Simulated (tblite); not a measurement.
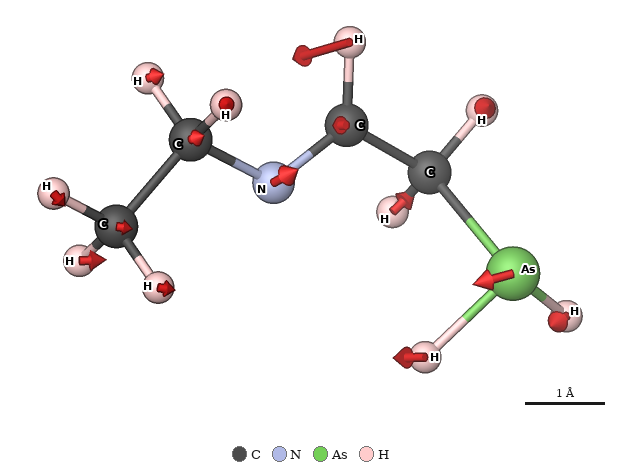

This is a relaxation of C₄H₁₀AsN. The starting structure is drawn; red arrows show the displacements, at their true length. The two geometries are superimposed by the best rigid fit.

A ball-and-stick model, seen at a tilt.

Computed with GFN2-xTB geometry optimisation, gas phase in tblite. 

Question: Describe the change and its energy.

Answer: Over 82 geometry steps the energy falls by 39.1 kJ/mol. The largest move after the best rigid fit is that of an H atom, 1.21 Å. Largest moves by element: H 1.21 Å, As 0.57 Å, N 0.50 Å, C 0.29 Å. Among the contacts that change: As–N 3.293 → 2.713 Å, As–H 1.552 → 1.495 Å, As–H 1.564 → 1.518 Å, C–H 1.127 → 1.095 Å. Among the angles between lasting bonds that change: C–C–As 110.8° → 105.4°, H–As–H 93.4° → 88.8°, As–C–H 109.7° → 113.1°. Groups turn about C–C by about 65°, C–N by about 55°. The run took 1.5 s on 1 thread of Intel(R) Xeon(R) Platinum 8259CL CPU @ 2.50GHz, with other jobs on the host.
